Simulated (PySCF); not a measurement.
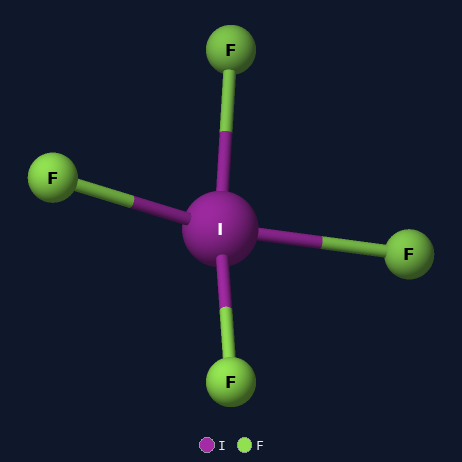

A ball-and-stick model of a molecule.

State: neutral, doublet. The computed structure is the end point of a PBE0/def2-SVP with core potentials optimisation.

Give the formula.

IF₄, 5 atoms: 1 iodine and 4 fluorine.

Give a SMILES string for it.

F[I](F)(F)F

Count the bonded pairs by element.

4 F–I.

More results for the same structure follow; atom numbers are the same in all pictures, views and colours differ.

### Shape

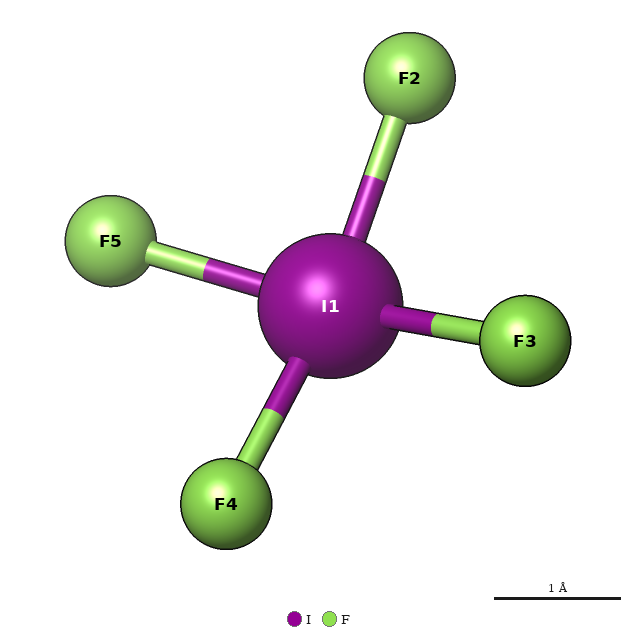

Numbered structure.

What are the angles F2–I1–F3?

```tsv
angle	degrees
F2–I1–F3	88.9
```

### Thermal motion

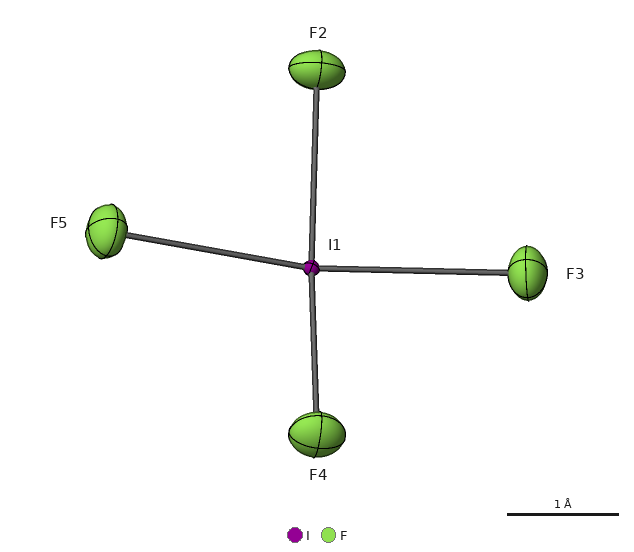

Displacement ellipsoids at the 50 % level, enlarged 3 times, from the internal vibrations of the free molecule (harmonic, no overall translation or rotation; no half-axis is drawn under 0.075 Å). Vibrations computed with UKS-based PBE0, I def2-SVP with ECP28, F def2-SVP; scalar-relativistic core potentials; density fitting (PySCF 2.14.0). Temperature: 0 K (zero-point motion alone).

Give the displacement parameters, one line for each set of equivalent atoms.

| atom | U_eq (Å²) | rms amplitudes (Å) |
| --- | --- | --- |
| I1 | 0.00016 | 0.012, 0.012, 0.014 |
| F2, F3, F4, F5 | 0.0023 | 0.038, 0.050, 0.055 |

### Spin distribution

The questions are on Mulliken spin populations. Method: UKS-based PBE0, I def2-SVP with ECP28, F def2-SVP; scalar-relativistic core potentials; density fitting (PySCF 2.14.0).

Give the Mulliken spin populations atom by atom.

```tsv
atom	value (e)
I1	0.53
F2	0.12
F3	0.12
F4	0.12
F5	0.12
```

### Charges

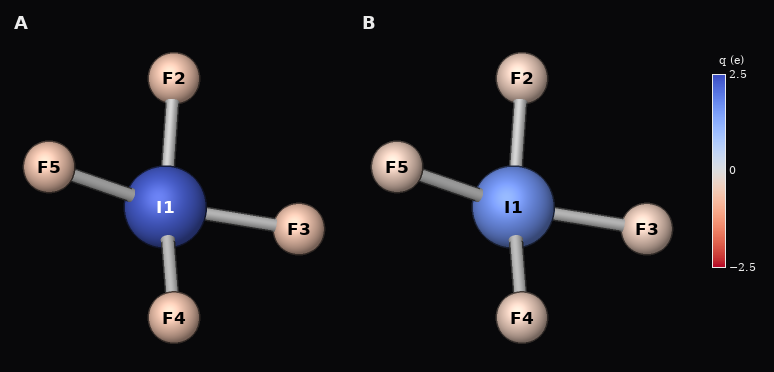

Atomic charges of one calculation by 2 schemes, on one colour scale. Method: PBE0/def2-SVP, core potentials on I (PySCF 2.14.0).

The schemes are Mulliken, atomic polar tensor. Which panel shows which?

A atomic polar tensor, B Mulliken.

List the charges (e), one line for each set of equivalent atoms.

```json
{"atom": "I1", "atomic polar tensor": "2.29", "Mulliken": "1.62"}
{"atom": "F2, F3, F4…", "atomic polar tensor": "−0.57", "Mulliken": "−0.41"}
```

Mulliken values depend strongly on the basis set.

The PySCF run behind this (5 atoms in its input) took 25 s of wall time on 4 threads (processor not recorded).
